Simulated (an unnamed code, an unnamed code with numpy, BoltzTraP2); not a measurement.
# Carriers in K3SeF (invented, antiperovskite type), part 2 of 3

How do electrons and holes move in K3SeF (invented, antiperovskite type)? Find the band edges, their curvature and the transport coefficients against doping.

unnamed code; DFT PBE, scalar-relativistic, plane waves, PAW.

So far, gap on the ground-state mesh (eV): step 2 (a first look on a coarse mesh) 1.70; step 3 (relaxing cell and atoms, smearing width 0.02 eV) 1.90; step 4 (relaxing cell and atoms, k-mesh 6×6×6, smearing width 0.02 eV) 1.90. The relaxed cell has a = 6.175 Å (conventional setting).

### Step 6. Bands over the whole zone

A mesh of 8×8×8 points at fixed density shows where the extrema lie and feeds the interpolation.

Contents of input.yaml:

```yaml
crystal:
  lattice:
    - [6.1749078393, 0.0, 0.0]
    - [0.0, 6.1749078393, 0.0]
    - [0.0, 0.0, 6.1749078393]
  atoms:
    - { symbol: F, position: [0.0, 0.0, 0.0] }
    - { symbol: Se, position: [0.5, 0.5, 0.5] }
    - { symbol: K, position: [0.5, 0.5, 0.0] }
    - { symbol: K, position: [0.5, 0.0, 0.5] }
    - { symbol: K, position: [0.0, 0.5, 0.5] }
kpoints:
  mp_grid: { grid: [6, 6, 6] }
  band_path:
    path:
      - [[0.0, 0.0, 0.0], [0.0, 0.5, 0.0], [0.5, 0.5, 0.0], [0.0, 0.0, 0.0], [0.5, 0.5, 0.5], [0.0, 0.5, 0.0]]
      - [[0.5, 0.5, 0.5], [0.5, 0.5, 0.0]]
    npoints: 8
hamiltonian:
  xc: pbe
scf:
  occupations: { method: gaussian, width: 0.01 }
  n_extra_bands: 11
output:
  eigenvalues: true
  boltztrap: { nscf_kmesh: [8, 8, 8] }
checkpoint:
  read: start.run
  write: ck
  compress: false
  write_wavefunctions: false
  write_every: 100000
```

Started as:

```console
$ dft run input.yaml --threads 4 --pin off --max-ram 9216MiB --backend cpu --events-out ev --progress --plain --runs-dir out
```

Numbers of over 12 decimals in the logs are rounded to 6 here.

The program printed:

```text
Warning: checkpoint.read: basis.xc_grid differs: saved 2, current 1 (points along each axis for each point of the dense box; where the key is left out runs that use forces, runs that use the stress, dielectric runs by a finite field, finite-displacement phonons, runs of phonons.displacement_patterns under a GGA or a meta-GGA, phonons by method: dfpt, dielectric runs by the response, runs on support functions, runs on [...]
[...]
Crystal: 5 atoms, lattice volume = 235.446 Å³
Basis set: ecut = 420 eV, 4625 PW (Γ)
Bands: 36, of which v1, the nominal top of the filled ones, is band 25 counted from 1 (24 counted from 0)
Symmetry: 48 space group operations
[...]
k-points: 20 of 216
[...]
SCF iter   2: F=-10894.505137 eV  HF=-10894.505137 eV  |F-HF|=6.95e-8  |Δ(HF+E_count)|=   2.43e-6  Δρ=6.26e-6  dr2=5.66e-8  ethr=2.00e-10  ⟨swp⟩=4.6  Hψ=2539  notcnv=0
SCF 1 converged in 2 iterations: F = -10894.505137 eV  dr2 = 5.66e-8
[...]
NSCF: frozen V_eff on 50 k-points
[...]
SCF converged after 2 iterations
Free energy (F): -10894.505137 eV
[...]
Internal energy: -10894.505137 eV  (E = F + TS)
E sigma→0 (E₀):  -10894.505137 eV
Fermi energy:    1.474288 eV
[...]
--- Band table (eV; the first three rows and the last of 20) ---
  k-point 0: bands = [... 21 lower, 0.0997, 0.5237, 0.5237, 0.5237, 2.4248, 4.9749, 4.9749, 5.4788, ... 7 higher]
  k-point 1: bands = [... 21 lower, 0.1032, 0.3272, 0.5053, 0.5053, 2.6251, 4.8990, 5.1099, 5.5096, ... 7 higher]
  k-point 2: bands = [... 21 lower, 0.1110, 0.1110, 0.4681, 0.4681, 3.1042, 4.4664, 5.4872, 5.5654, ... 7 higher]
  k-point 19: bands = [... 21 lower, -0.2473, 0.0900, 0.0900, 0.0900, 5.1067, 5.1067, 5.1067, 5.2086, ... 7 higher]
```

Wall time 2 s (4 threads of AMD EPYC 9R45, shared host); peak memory 0.64 GiB; 7.3 s of CPU time.

This step gave:

| Property | Result |
| --- | --- |
| free energy | -10894.5051 eV |
| gap on the ground-state mesh | 1.901 eV |
| direct gap on the ground-state mesh | 1.901 eV |

The electronic bands at the labelled points (eV, zero at the Fermi level of the run; v1 is the highest filled band, c1 the lowest empty one):

```tsv
point	v4	v3	v2	v1	c1	c2	c3	c4
Γ	-1.38	-0.95	-0.95	-0.95	0.95	3.50	3.50	4.00
X	-1.36	-1.36	-1.02	-1.02	2.15	2.44	4.12	4.12
M	-1.36	-1.33	-1.33	-1.08	2.91	3.32	3.32	3.50
Γ	-1.38	-0.95	-0.95	-0.95	0.95	3.50	3.50	4.00
R	-1.72	-1.38	-1.38	-1.38	3.63	3.63	3.63	3.73
X	-1.36	-1.36	-1.02	-1.02	2.15	2.44	4.12	4.12
jump to R	-1.72	-1.38	-1.38	-1.38	3.63	3.63	3.63	3.73
M	-1.36	-1.33	-1.33	-1.08	2.91	3.32	3.32	3.50
```

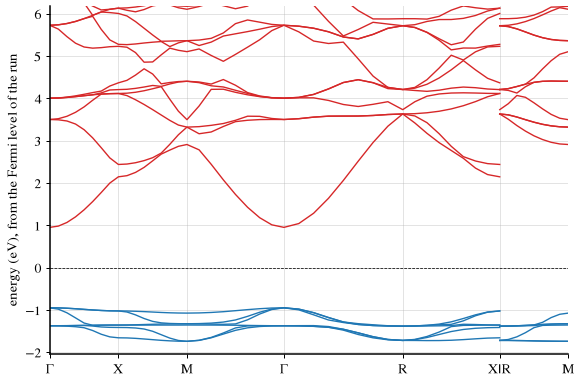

Electronic bands along the path; lines of filled and empty bands in two colours.

The path shows a direct gap of 1.90 eV (valence top at Γ, conduction bottom at Γ).

### Step 7. Curvature at the band edges

Central differences along 13 directions give the curvature at each extremum. Two step lengths are used, which the caption names.

input.yaml, the sections that differ from step 6:

```yaml
kpoints:
  mp_grid: { grid: [6, 6, 6] }
output:
  eigenvalues: true
  eigenstates:
    kpoints:
      - [0.0, 0.0, 0.0]
      - [0.007862137, 0.0, 0.0]
      - [0.0, 0.007862137, 0.0]
      - [0.0, 0.0, 0.007862137]
      - [0.00555937, 0.00555937, 0.0]
      - [0.00555937, -0.00555937, 0.0]
      - [0.00555937, 0.0, 0.00555937]
      - [0.00555937, 0.0, -0.00555937]
      [... 98 more points cut here ...]
# crystal, hamiltonian, scf, checkpoint: as in step 6
```

The program printed:

```text
[...]
Crystal: 5 atoms, lattice volume = 235.446 Å³
Basis set: ecut = 420 eV, 4625 PW (Γ)
Bands: 36, of which v1, the nominal top of the filled ones, is band 25 counted from 1 (24 counted from 0)
Symmetry: 48 space group operations
[...]
k-points: 20 of 216
[...]
SCF iter   2: F=-10894.505137 eV  HF=-10894.505137 eV  |F-HF|=6.95e-8  |Δ(HF+E_count)|=   2.43e-6  Δρ=6.26e-6  dr2=5.66e-8  ethr=2.00e-10  ⟨swp⟩=4.6  Hψ=2539  notcnv=0
SCF 1 converged in 2 iterations: F = -10894.505137 eV  dr2 = 5.66e-8
[...]
SCF converged after 2 iterations
Free energy (F): -10894.505137 eV
[...]
Internal energy: -10894.505137 eV  (E = F + TS)
E sigma→0 (E₀):  -10894.505137 eV
Fermi energy:    1.474288 eV
[...]
--- Band table (eV; the first three rows and the last of 20) ---
  k-point 0: bands = [... 21 lower, 0.0997, 0.5237, 0.5237, 0.5237, 2.4248, 4.9749, 4.9749, 5.4788, ... 7 higher]
  k-point 1: bands = [... 21 lower, 0.1032, 0.3272, 0.5053, 0.5053, 2.6251, 4.8990, 5.1099, 5.5096, ... 7 higher]
  k-point 2: bands = [... 21 lower, 0.1110, 0.1110, 0.4681, 0.4681, 3.1042, 4.4664, 5.4872, 5.5654, ... 7 higher]
  k-point 19: bands = [... 21 lower, -0.2473, 0.0900, 0.0900, 0.0900, 5.1067, 5.1067, 5.1067, 5.2086, ... 7 higher]
```

Elapsed: 3.1 s, on 4 threads; peak memory 0.8 GiB.

This step gave:

```yaml
gap: 1.901 eV
least_direct_gap_at_the_extrema: 1.901 eV
```

Principal masses from central differences at 0.008 and 0.03 1/Å; none where several bands meet, where no mass tensor could be fitted or where the gap at the point is too small for a parabola. Band extrema:

```tsv
band	point	k1	k2	k3	valleys in the zone	degeneracy	E - E_VBM (eV)	direct gap there (eV)	m1 (m_e)	m2 (m_e)	m3 (m_e)	DOS mass of one valley (m_e)	conductivity mass (m_e)	non-parabolicity (1/eV)
conduction	Γ	0	0	0	1	1	1.901	1.901	0.498	0.498	0.498	0.498	0.498	-
valence	Γ	0	0	0	1	3	0	1.901	-	-	-	-	-	-
```

Cartesian directions of the cell. Directional masses, by row:

```tsv
band	point	branch from the edge	offset from the edge (eV)	m along 100 (m_e)	m along 010 (m_e)	m along 001 (m_e)	m along 110 (m_e)	m along 101 (m_e)	m along 011 (m_e)	m along 111 (m_e)
conduction	Γ	1	0	0.498	0.498	0.498	0.498	0.498	0.498	0.498
valence	Γ	1	0	5.46	5.46	5.46	5.45	5.45	5.45	1.46
valence	Γ	2	0	5.46	5.46	5.46	1.07	1.07	1.07	1.46
valence	Γ	3	0	0.471	0.471	0.471	0.732	0.732	0.732	0.897
```

Band alignment, in eV, zero at the valence-band maximum:

```tsv
	energy (eV)
conduction Γ	1.90
valence Γ	0.00
valence Γ	0.00
valence Γ	0.00
```

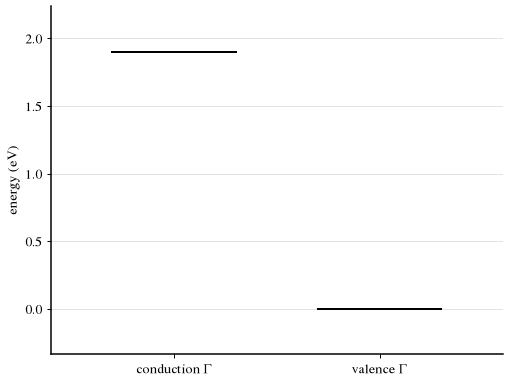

Band alignment.

The refined gap is 1.901 eV, within a few meV of the value on the ground-state mesh. The valence top is threefold here, which spin–orbit coupling would split.

### Step 8. Boltzmann transport at constant relaxation time

The bands are interpolated by star functions and summed on a fine mesh. With rigid bands and one relaxation time τ, the Seebeck coefficient is free of τ and the conductivities scale with it.

This step: DFT PBE, scalar-relativistic, plane waves, PAW (unnamed code with numpy post-processing).

This step gave:

```yaml
hole_density_of_states_mass_at_300_k: 6.29 m_e, all valleys
electron_density_of_states_mass_at_300_k: 0.556 m_e, all valleys; rough where light
gap_used: 1.901 eV
```

Rigid bands, constant relaxation time; rows that the mesh does not resolve are left out; x, y and z agree. Transport, by row, the first 40 of 48 rows:

```tsv
T (K)	doping (cm^-3, + holes)	mu - E_VBM (eV)	S x (uV/K)	sigma/tau x (1/(Ω m s))	kappa_e/tau x (W/(m K s))	S² sigma/tau x (W/(m K² s))	R_H, B along z (cm³/C)	Lorenz number (1e-8 V²/K²)	conductivity mass (m_e)	minority/majority carriers	mean S with tau ~ 1/DOS (uV/K)
300	-1.00e21	2.499	-18.8	3.86e19	2.82e14	1.37e10	-0.00614	2.44	0.731	4.10e-43	-9.1
300	-3.00e20	2.196	-33.2	1.44e19	1.02e14	1.59e10	-0.0208	2.38	0.589	1.70e-37	-14.9
300	-1.00e20	2.042	-70.3	5.23e18	3.48e13	2.58e10	-0.0624	2.22	0.538	2.00e-34	-47.3
300	-3.00e19	1.955	-140.3	1.58e18	9.54e12	3.11e10	-0.208	2.01	0.535	1.90e-32	-109
300	-1.00e19	1.909	-223.2	5.24e17	2.98e12	2.61e10	-0.623	1.89	0.537	3.40e-31	-187
300	-3.00e18	1.872	-322.7	1.57e17	8.65e11	1.63e10	-2.08	1.84	0.539	4.80e-30	-283.9
300	-1.00e18	1.841	-416.2	5.22e16	2.85e11	9.04e9	-6.23	1.82	0.54	4.60e-29	-376.4
300	-1.00e17	1.781	-614.1	5.22e15	2.84e10	1.97e9	-62.3	1.81	0.54	4.70e-27	-573.9
300	1.00e17	0.2141	939.1	1.54e15	8.16e9	1.36e9	21.7	1.76	1.82	4.80e-27	870.1
300	1.00e18	0.1546	740.7	1.54e16	8.16e10	8.48e9	2.17	1.76	1.82	4.80e-29	671.7
300	3.00e18	0.1261	646.1	4.64e16	2.45e11	1.94e10	0.722	1.76	1.82	5.30e-30	577.1
300	1.00e19	0.0949	542.5	1.55e17	8.15e11	4.55e10	0.215	1.76	1.82	4.70e-31	473.6
300	3.00e19	0.066	448.2	4.64e17	2.45e12	9.32e10	0.0707	1.76	1.82	5.20e-32	379.7
300	1.00e20	0.0334	346	1.55e18	8.13e12	1.85e11	0.0201	1.75	1.82	4.40e-33	278.5
300	3.00e20	0.0011	255.5	4.63e18	2.41e13	3.02e11	0.00572	1.74	1.83	4.20e-34	191.7
300	1.00e21	-0.0419	163.4	1.50e19	7.63e13	4.00e11	0.00105	1.7	1.88	2.40e-35	117.3
600	-1.00e21	2.494	-37.7	3.85e19	5.61e14	5.47e10	-0.00617	2.43	0.731	1.40e-21	-16.2
600	-3.00e20	2.188	-66.9	1.41e19	1.89e14	6.29e10	-0.0208	2.25	0.601	1.80e-18	-33.8
600	-1.00e20	2.027	-125.8	5.09e18	6.13e13	8.07e10	-0.0625	2.01	0.553	1.20e-16	-89.6
600	-3.00e19	1.922	-214.5	1.56e18	1.74e13	7.16e10	-0.208	1.86	0.544	3.00e-15	-174.9
600	-1.00e19	1.853	-304.6	5.20e17	5.63e12	4.82e10	-0.624	1.81	0.542	3.40e-14	-263.2
600	-3.00e18	1.786	-406.7	1.56e17	1.67e12	2.58e10	-2.08	1.79	0.542	4.20e-13	-364.6
600	-1.00e18	1.728	-500.9	5.20e16	5.56e11	1.31e10	-6.24	1.78	0.542	3.80e-12	-458.6
600	-1.00e17	1.608	-699.2	5.20e15	5.55e10	2.54e9	-62.4	1.78	0.542	3.90e-10	-656.7
600	1.00e17	0.4881	1005	1.33e15	8.45e9	1.35e9	12.5	1.06	2.12	3.90e-10	978.2
600	1.00e18	0.369	806.9	1.33e16	8.45e10	8.66e9	1.24	1.06	2.12	3.90e-12	779.8
600	3.00e18	0.3122	712.2	3.99e16	2.54e11	2.03e10	0.415	1.06	2.12	4.30e-13	685.1
600	1.00e19	0.2498	608.5	1.33e17	8.45e11	4.93e10	0.124	1.06	2.12	3.90e-14	581.5
600	3.00e19	0.1928	513.9	3.99e17	2.53e12	1.05e11	0.0412	1.06	2.12	4.30e-15	487.1
600	1.00e20	0.1296	410.2	1.32e18	8.42e12	2.23e11	0.0121	1.06	2.13	3.80e-16	384.5
600	3.00e20	0.0703	315.8	3.94e18	2.50e13	3.93e11	0.00386	1.06	2.14	4.00e-17	292.8
600	1.00e21	-8.00e-4	212.4	1.28e19	8.13e13	5.75e11	0.00102	1.06	2.21	3.00e-18	198.5
900	-1.00e21	2.486	-56.2	3.85e19	8.26e14	1.22e11	-0.00621	2.39	0.732	2.80e-14	-24.9
900	-3.00e20	2.172	-98.5	1.37e19	2.65e14	1.33e11	-0.0209	2.15	0.618	5.40e-12	-55.2
900	-1.00e20	2	-168.1	4.91e18	8.55e13	1.39e11	-0.0627	1.93	0.573	1.50e-10	-123.6
900	-3.00e19	1.872	-262.5	1.51e18	2.47e13	1.04e11	-0.209	1.82	0.561	2.60e-9	-216.7
900	-1.00e19	1.777	-354.4	5.05e17	8.13e12	6.34e10	-0.626	1.79	0.558	2.60e-8	-308
900	-3.00e18	1.68	-457.2	1.52e17	2.43e12	3.17e10	-2.09	1.78	0.557	3.10e-7	-410.6
900	-1.00e18	1.594	-551.6	5.06e16	8.08e11	1.54e10	-6.26	1.77	0.557	2.80e-6	-504.9
900	-1.00e17	1.415	-749.7	5.06e15	8.25e10	2.85e9	-62.6	1.81	0.557	2.80e-4	-703.1
```

Mean of the diagonal. Seebeck coefficient against p-type doping:

```tsv
p-type doping (cm^-3)	300 K (μV/K)	600 K (μV/K)	900 K (μV/K)
1.0e17	939	1005	1026
1.0e18	741	807	831
3.0e18	646	712	736
1.0e19	542	608	633
3.0e19	448	514	538
1.0e20	346	410	434
3.0e20	256	316	339
1.0e21	163	212	234
```

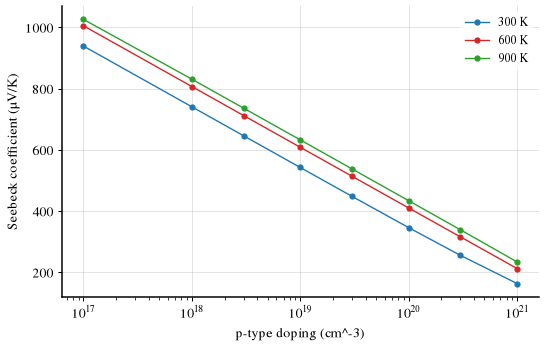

Seebeck coefficient against p-type doping.

The density of states has structure finer than the step of the table below, so its rows give means over 0.25 eV, whole bins alone (the curve runs from -1.5 to 3.4 eV). Peaks (eV: height): -0.420: 84.9.

Table of density of states by energy, zero at the valence-band maximum; means over each step:

```tsv
energy (eV)	density of states (states/eV/cell)
-1.00	0
-0.75	8.36
-0.50	24.4
-0.25	11.1
0.00	4.05
0.25	0
0.50	0
0.75	0
1.00	0
1.25	0
1.50	0
1.75	0
2.00	0.180
2.25	0.438
2.50	0.714
2.75	0.943
3.00	1.15
3.25	1.25
```

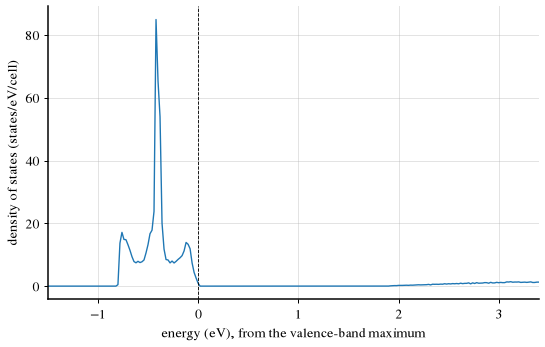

Density of states against energy.

Settings: bands on 8×8×8 points, 274 star functions (5 a point), sums on 55×55×55; no shift of the gap.

The thermal density-of-states mass of electrons, 0.56 mₑ, agrees with 0.50 mₑ from the curvature and the valley count.

### Step 9. BoltzTraP2

BoltzTraP2 reads the same dense bands, as an independent check.

This step: DFT PBE, scalar-relativistic, plane waves, PAW; rigid bands, constant relaxation time (BoltzTraP2 26.3.1).

Started as:

```console
$ btp2 -vv -n 4 interpolate -m 8 -e -0.1 -E 0.1 boltztrap.boltztrap
$ btp2 -vv -n 4 integrate interpolation.bt2 250:800:250
```

The program printed:

```text
[... loader messages cut ...]
INFO    │ successfully loaded a VASP calculation
INFO    │ Fermi energy: 0.054179
INFO    │ Number of independent second-order linear response tensors: 1
INFO    │ Nvalence (before BANDANA) = 50.0
INFO    │ BANDANA output
INFO    │ 19 -0.00986824 0.00366244 True
INFO    │ 20 -0.00986824 0.00392953 True
INFO    │ 21 -0.00908831 0.00426012 True
INFO    │ 22 0.00330743 0.019246 True
INFO    │ 23 0.00330743 0.019246 True
INFO    │ 24 0.00330743 0.019246 True
INFO    │ 25 0.089110 0.187666 True
INFO    │ 26 0.143781 0.187666 True
INFO    │ Nvalence (after BANDANA chops off low and high lying bands) = 12.0
INFO    │ there are 35 irreducible k points in the input
INFO    │ 280 irreducible k points have been requested
INFO    │ 48 unique rotations
INFO    │ 13440 total k points in the sphere
INFO    │ 393 irreducible k points have been generated
INFO    │ the interpolation took 0.0122 s
INFO    │ about to save the results to <dir>
INFO    │ saving the results took 0.0174 s
INFO    │ successfully loaded a BT2 calculation
INFO    │ Fermi energy: 0.054179
INFO    │ sucessfully loaded interpolation.bt2
INFO    │ rebuilding the bands took 0.0869 s
INFO    │ computing the DOS took 0.0422 s
INFO    │ smoothing the DOS took 0.000387 s
INFO    │ Temperatures: [250. 500. 750.]
INFO    │ Fermi level from DFT: 0.054179
INFO    │ Refined Fermi level: 0.054146
INFO    │ Intrinsic chemical potential for each T: [0.05414604 0.05414604 0.05414604]
INFO    │ Chemical potentials: [0.01207002 0.0124651  0.01286018 0.01325526 0.01365034 0.01404542
INFO    │  ...
INFO    │ computing the FD moments took 0.0513 s
INFO    │ trace output file: interpolation.trace
INFO    │ conductivity/seebeck output file: interpolation.condtens
INFO    │ Hall coefficient output file: interpolation.halltens
INFO    │ JSON output file: interpolation.btj
```

Wall time 1.9 s (4 threads); peak memory 0.8 GiB.

(Continued in part 3 of 3.)

[Launcher and loader lines and one remark on files are left out of these logs.]

[Logs are printed without paths, hosts, clocks, repeated set-up lines and the standing remarks that a program may print on its own settings, such as how far it seeks lower states.]

[Hosts, paths, dates, database ids (printed as entryN), source tags and the programs' standing remarks are cut or masked in the printed files.]
